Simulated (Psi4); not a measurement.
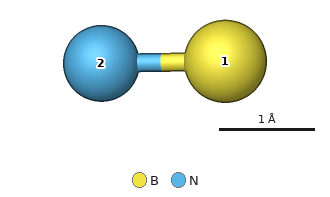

The structure as given in the input (ball-and-stick view, seen on its broad side; atoms are numbered from 1 in the order of the input). Bond lengths as drawn: B–N 1.32 Å.

## BN: property calculation

System: BN (boron nitride), multiplicity 3.
Method: B3LYP/cc-pVQZ-DK, UKS, sfX2C (Psi4 1.11).

The geometry comes from this level: PBE0-D4/def2-TZVP.

### Input file (calc.py)
```python
import psi4

psi4.set_memory('1600 MB')
psi4.set_num_threads(1)
psi4.set_output_file('psi4.out', False)

mol = psi4.geometry("""
0 3
B      0.000000     0.000000    -0.023520
N      0.000000     0.000000     1.291950
symmetry c1
""")

options = {'basis': 'cc-pVQZ-DK', 'reference': 'uks', 'puream': True, 'scf_type': 'pk', 'dft_radial_points': 99, 'dft_spherical_points': 590, 'maxiter': 100, 'relativistic': 'x2c'}
psi4.set_options(options)

e, wfn = psi4.energy('b3lyp', molecule=mol, return_wfn=True)
psi4.oeprop(wfn, 'DIPOLE', 'QUADRUPOLE', 'MULLIKEN_CHARGES', 'LOWDIN_CHARGES', title='B3LYP')
print(f'b3lyp energy: {e:.10f} Eh')
```

Run on 1 thread of Intel Xeon @ 2.70GHz, 189 GiB of memory available, shared host.

Command:
```bash
python calc.py
```

### Log
```
Psi4 1.11 release

Relativistic analytic gradients are not implemented yet, re-routing to finite differences.

   => Loading Basis Set <=

    Name: CC-PVQZ-DK
    Role: ORBITAL
    Keyword: BASIS

         ---------------------------------------------------------
                                   SCF
                              UKS Reference
                        1 Threads,   1525 MiB Core
         ---------------------------------------------------------

  ==> Geometry <==

    Molecular point group: c1
    Full point group: C_inf_v

    Geometry (in Angstrom), charge = 0, multiplicity = 3:

       Center              X                  Y                   Z               Mass
    ------------   -----------------  -----------------  -----------------  -----------------
         B            0.000000000000     0.000000000000    -0.736460274019    11.009305360000
         N            0.000000000000     0.000000000000     0.579009725981    14.003074004430

  Running in c1 symmetry.

  Rotational constants: A = ************  B =      1.58054  C =      1.58054 [cm^-1]
  Rotational constants: A = ************  B =  47383.48596  C =  47383.48596 [MHz]
  Nuclear repulsion =   14.079532314267903

  Charge       = 0
  Multiplicity = 3
  Electrons    = 12
  Nalpha       = 7
  Nbeta        = 5

  ==> Algorithm <==

  SCF Algorithm Type is PK.
  DIIS enabled.
  MOM disabled.
  Fractional occupation disabled.
  Guess Type is SAD.
  Energy threshold   = 1.00e-06
  Density threshold  = 1.00e-06
  Integral threshold = 1.00e-12

  ==> Primary Basis <==

  Basis Set: CC-PVQZ-DK
    Blend: CC-PVQZ-DK
    Number of shells: 30
    Number of basis functions: 110
    Number of Cartesian functions: 140
    Spherical Harmonics?: true
    Max angular momentum: 4

  ==> DFT Potential <==

   => LibXC <=

    Version 7.1.2

   => Composite Functional: B3LYP <=

    B3LYP Hyb-GGA Exchange-Correlation Functional

    Deriv               =              1
    GGA                 =           TRUE
    Meta                =          FALSE

    Exchange Hybrid     =           TRUE
    MP2 Hybrid          =          FALSE

   => Exchange Functionals <=

    0.0800   Slater exchange
    0.7200         Becke 88

   => Exact (HF) Exchange <=

    0.2000               HF

   => Correlation Functionals <=

    0.1900   Vosko, Wilk & Nusair (VWN5_RPA)
    0.8100   Lee, Yang & Parr

   => LibXC Density Thresholds  <==

    XC_HYB_GGA_XC_B3LYP:  1.00E-15

   => Molecular Quadrature <=

    Radial Scheme          =       TREUTLER
    Pruning Scheme         =           NONE
    Nuclear Scheme         =       TREUTLER

    Blocking Scheme        =         OCTREE
    BS radius alpha        =              1
    Pruning alpha          =              1
    Radial Points          =             99
    Spherical Points       =            590
    Total Points           =         113202
    Total Blocks           =            933
    Max Points             =            256
    Max Functions          =            110
    Weights Tolerance      =       1.00E-15

   => Loading Basis Set <=

    Name: (CC-PVQZ-DK AUX)
    Role: DECON
    Keyword: BASIS_RELATIVISTIC

  ==> Integral Setup <==

  Using in-core PK algorithm.
   Calculation information:
      Number of atoms:                   2
      Number of AO shells:              30
      Number of primitives:             66
      Number of atomic orbitals:       140
      Number of basis functions:       110

      Integral cutoff                 1.00e-12
      Number of threads:                 1

  Performing in-core PK
  Using 37277130 doubles for integral storage.
  We computed 108345 shell quartets total.
  Whereas there are 108345 unique shell quartets.

  ==> DiskJK: Disk-Based J/K Matrices <==

    J tasked:                  Yes
    K tasked:                  Yes
    wK tasked:                  No
    Memory [MiB]:             1117
    Schwarz Cutoff:          1E-12

  Cached 7.7% of DFT collocation blocks in 0.027 [GiB].

 OEINTS: Using relativistic (X2C) overlap, kinetic, and potential integrals.
         ------------------------------------------------------------
         Spin-Free X2C Integrals at the One-Electron Level (SFX2C-1e)
         ------------------------------------------------------------

  ==> X2C Options <==

    Computational Basis: CC-PVQZ-DK
    X2C Basis: (CC-PVQZ-DK AUX)
    The X2C Hamiltonian will be computed in the X2C Basis

    Comparing only 110 out of 136 elements of H_Dirac

    The 1-norm of |H_X2C - H_Dirac| is: 23.444379860510

    WARNING: The X2C and Dirac Hamiltonians have substatially different eigenvalues!
             This is probably caused by the recontraction of the basis set.

  Minimum eigenvalue in the overlap matrix is 4.0943395519E-04.
  Reciprocal condition number of the overlap matrix is 8.2579197329E-05.
    Using symmetric orthogonalization.

  ==> Pre-Iterations <==

  SCF Guess: Superposition of Atomic Densities via on-the-fly atomic UHF (no occupation information).

   -------------------------
    Irrep   Nso     Nmo
   -------------------------
     A        110     110
   -------------------------
    Total     110     110
   -------------------------

  ==> Iterations <==

                        Total Energy        Delta E     RMS |[F,P]|

   @UKS iter SAD:   -78.85237491778922   -7.88524e+01   0.00000e+00
   @UKS iter   1:   -79.30696339607856   -4.54588e-01   5.67671e-03 ADIIS/DIIS
   @UKS iter   2:   -78.14996286684755    1.15700e+00   1.29101e-02 ADIIS/DIIS
   @UKS iter   3:   -79.46738272706810   -1.31742e+00   1.44816e-03 ADIIS/DIIS
   @UKS iter   4:   -79.48468177354914   -1.72990e-02   3.03017e-04 ADIIS/DIIS
   @UKS iter   5:   -79.48527216133014   -5.90388e-04   5.19161e-05 DIIS
   @UKS iter   6:   -79.48529170614333   -1.95448e-05   7.04004e-06 DIIS
   @UKS iter   7:   -79.48529233854813   -6.32405e-07   2.24177e-06 DIIS
   @UKS iter   8:   -79.48529238994982   -5.14017e-08   1.06465e-06 DIIS
   @UKS iter   9:   -79.48529239903104   -9.08122e-09   2.75468e-07 DIIS
  Energy and wave function converged.

  ==> Post-Iterations <==

   Electrons on quadrature grid:
      Nalpha   =    7.0000000046 ; deviation = 4.644e-09
      Nbeta    =    5.0000000044 ; deviation = 4.432e-09
      Ntotal   =   12.0000000091 ; deviation = 9.076e-09

   @Spin Contamination Metric:   3.469943830E-03
   @S^2 Expected:                2.000000000E+00
   @S^2 Observed:                2.003469944E+00
   @S   Expected:                1.000000000E+00
   @S   Observed:                1.000000000E+00

    Orbital Energies [Eh]
    ---------------------

    Alpha Occupied:

       1A    -14.375015     2A     -6.844851     3A     -0.853926
       4A     -0.412948     5A     -0.372639     6A     -0.329267
       7A     -0.329116

    Alpha Virtual:

       8A     -0.045540     9A     -0.024227    10A      0.073697
      11A      0.099797    12A      0.123370    13A      0.129099
      14A      0.243849    15A      0.265949    16A      0.267001
      17A      0.348719    18A      0.364547    19A      0.379159
      20A      0.394578    21A      0.406238    22A      0.571232
      23A      0.647363    24A      0.748853    25A      0.750608
      26A      0.762879    27A      0.785371    28A      0.786784
      29A      0.991256    30A      1.011365    31A      1.028136
      32A      1.028433    33A      1.046144    34A      1.088594
      35A      1.088927    36A      1.168115    37A      1.190079
      38A      1.203247    39A      1.240827    40A      1.241725
      41A      1.419404    42A      1.454284    43A      1.475338
      44A      1.810378    45A      2.094498    46A      2.129853
      47A      2.369915    48A      2.409638    49A      2.409852
      50A      2.546142    51A      2.587071    52A      2.590135
      53A      2.773503    54A      2.805152    55A      2.876716
      56A      2.895381    57A      2.936551    58A      2.941311
      59A      2.975551    60A      3.130679    61A      3.130716
      62A      3.300008    63A      3.300101    64A      3.333384
      65A      3.528209    66A      3.532447    67A      3.532728
      68A      3.539823    69A      3.580210    70A      3.599287
      71A      3.621331    72A      3.622105    73A      3.635333
      74A      3.635614    75A      3.666795    76A      3.994712
      77A      4.014722    78A      4.069097    79A      4.071032
      80A      4.130273    81A      4.999954    82A      5.174189
      83A      5.221164    84A      5.245563    85A      6.779986
      86A      6.780044    87A      6.970234    88A      6.970326
      89A      7.483843    90A      7.487773    91A      7.617851
      92A      7.720846    93A      7.755824    94A      7.769753
      95A      7.812821    96A      8.405624    97A      8.405894
      98A      8.452272    99A      8.741165   100A      8.742985
     101A      9.016779   102A      9.017464   103A      9.040962
     104A      9.074188   105A      9.461266   106A     10.016551
     107A     10.017279   108A     10.051574   109A     15.393181
     110A     29.915178

    Beta Occupied:

       1A    -14.358002     2A     -6.828959     3A     -0.791875
       4A     -0.360689     5A     -0.311394

    Beta Virtual:

       6A     -0.207010     7A     -0.172340     8A      0.003662
       9A      0.025421    10A      0.083945    11A      0.128484
      12A      0.138003    13A      0.145016    14A      0.261795
      15A      0.278272    16A      0.280651    17A      0.372575
      18A      0.392023    19A      0.399278    20A      0.411573
      21A      0.418603    22A      0.593261    23A      0.670747
      24A      0.775950    25A      0.780764    26A      0.803076
      27A      0.812007    28A      0.815218    29A      1.037116
      30A      1.043352    31A      1.046798    32A      1.047664
      33A      1.084055    34A      1.126708    35A      1.130105
      36A      1.215717    37A      1.238677    38A      1.242145
      39A      1.263310    40A      1.265324    41A      1.439869
      42A      1.492918    43A      1.503465    44A      1.860786
      45A      2.144675    46A      2.158279    47A      2.399457
      48A      2.444410    49A      2.445346    50A      2.583248
      51A      2.628887    52A      2.633120    53A      2.825216
      54A      2.834939    55A      2.916859    56A      2.920427
      57A      2.976002    58A      2.978926    59A      3.010347
      60A      3.161812    61A      3.162259    62A      3.342804
      63A      3.343910    64A      3.387451    65A      3.584456
      66A      3.586783    67A      3.606024    68A      3.611050
      69A      3.624850    70A      3.634242    71A      3.674797
      72A      3.676181    73A      3.678302    74A      3.682855
      75A      3.757598    76A      4.055204    77A      4.062457
      78A      4.110152    79A      4.113423    80A      4.165992
      81A      5.060527    82A      5.220216    83A      5.276692
      84A      5.285265    85A      6.828296    86A      6.828996
      87A      7.011942    88A      7.012726    89A      7.527799
      90A      7.530924    91A      7.651357    92A      7.772917
      93A      7.780290    94A      7.826020    95A      7.842566
      96A      8.466153    97A      8.468791    98A      8.489809
      99A      8.784668   100A      8.788434   101A      9.078694
     102A      9.085531   103A      9.089869   104A      9.100588
     105A      9.491173   106A     10.056747   107A     10.071031
     108A     10.090396   109A     15.413726   110A     29.937744

    Final Occupation by Irrep:
              A
    DOCC [     5 ]
    SOCC [     2 ]
    NA   [     7 ]
    NB   [     5 ]

  @UKS Final Energy:   -79.48529239903104

   => Energetics <=

    Nuclear Repulsion Energy =             14.0795323142679027
    One-Electron Energy =                -134.6440561574357559
    Two-Electron Energy =                  49.8431379783984099
    DFT Exchange-Correlation Energy =      -8.7639065342616007
    Empirical Dispersion Energy =           0.0000000000000000
    VV10 Nonlocal Energy =                  0.0000000000000000
    Total Energy =                        -79.4852923990310387

  UHF NO Occupations:
  HONO-2 :    5  A 1.9992901
  HONO-1 :    6  A 1.0000000
  HONO-0 :    7  A 1.0000000
  LUNO+0 :    8  A 0.0007099
  LUNO+1 :    9  A 0.0005504
  LUNO+2 :   10  A 0.0004742
  LUNO+3 :   11  A 0.0000005

Computation Completed

Properties will be evaluated at   0.000000,   0.000000,   0.000000 [a0]

Properties computed using the SCF density matrix

 Multipole Moments:

 ------------------------------------------------------------------------------------
     Multipole            Electronic (a.u.)      Nuclear  (a.u.)        Total (a.u.)
 ------------------------------------------------------------------------------------

 L = 1.  Multiply by 2.5417464519 to convert [e a0] to [Debye]
 Dipole X            :         -0.0000000            0.0000000           -0.0000000
 Dipole Y            :         -0.0000000            0.0000000           -0.0000000
 Dipole Z            :         -1.5217236            0.7006475           -0.8210761
 Magnitude           :                                                    0.8210761

 ------------------------------------------------------------------------------------

	total time  =         12 seconds =       0.20 minutes

Properties will be evaluated at   0.000000,   0.000000,   0.000000 [a0]

Properties computed using the B3LYP density matrix

 Multipole Moments:

 ------------------------------------------------------------------------------------
     Multipole            Electronic (a.u.)      Nuclear  (a.u.)        Total (a.u.)
 ------------------------------------------------------------------------------------

 L = 1.  Multiply by 2.5417464519 to convert [e a0] to [Debye]
 Dipole X            :         -0.0000000            0.0000000           -0.0000000
 Dipole Y            :         -0.0000000            0.0000000           -0.0000000
 Dipole Z            :         -1.5217236            0.7006475           -0.8210761
 Magnitude           :                                                    0.8210761

 L = 2.  Multiply by 1.3450342976 to convert [e a0^2] to [Debye ang]
 Quadrupole XX       :         -8.9795541            0.0000000           -8.9795541
 Quadrupole XY       :          0.1961099            0.0000000            0.1961099
 Quadrupole XZ       :          0.0000000            0.0000000            0.0000000
 Quadrupole YY       :         -7.6130234            0.0000000           -7.6130234
 Quadrupole YZ       :          0.0000000            0.0000000            0.0000000
 Quadrupole ZZ       :        -27.0379955           18.0647118           -8.9732837
 Traceless XX        :          5.5639702           -6.0215706           -0.4576004
 Traceless YY        :          6.9305010           -6.0215706            0.9089304
 Traceless ZZ        :        -12.4944712           12.0431412           -0.4513300

 ------------------------------------------------------------------------------------
  Mulliken Charges: (a.u.)
   Center  Symbol    Alpha    Beta     Spin     Total
       1     B     2.98146  1.78264  1.19883  0.23590
       2     N     4.01854  3.21736  0.80117 -0.23590

   Total alpha =  7.00000, Total beta =  5.00000, Total charge =  0.00000

  Lowdin Charges: (a.u.)
   Center  Symbol    Alpha    Beta     Spin     Total
       1     B     3.30017  2.06276  1.23741 -0.36292
       2     N     3.69983  2.93724  0.76259  0.36292

  Total alpha =  7.00000, Total beta =  5.00000, Total charge = -0.00000
```

### Standard output
```
b3lyp energy: -79.4852923990 Eh
```

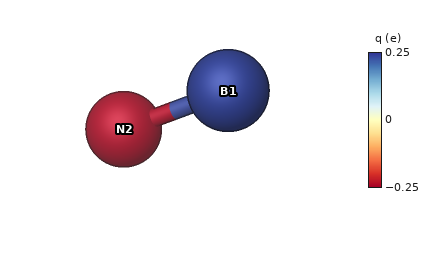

Mulliken charges, as the colour of each atom (ball-and-stick view, seen at a tilt; atoms are numbered from 1 in the order of the input). By element: B +0.24 and N −0.24 e.

### Results in brief

- outcome: converged
- total energy: −79.485292 hartree
- basis functions: 110
- ⟨S²⟩: 2.003
- dipole moment: 2.09 D
- wall time: 15 s
- peak memory: 0.57 GiB
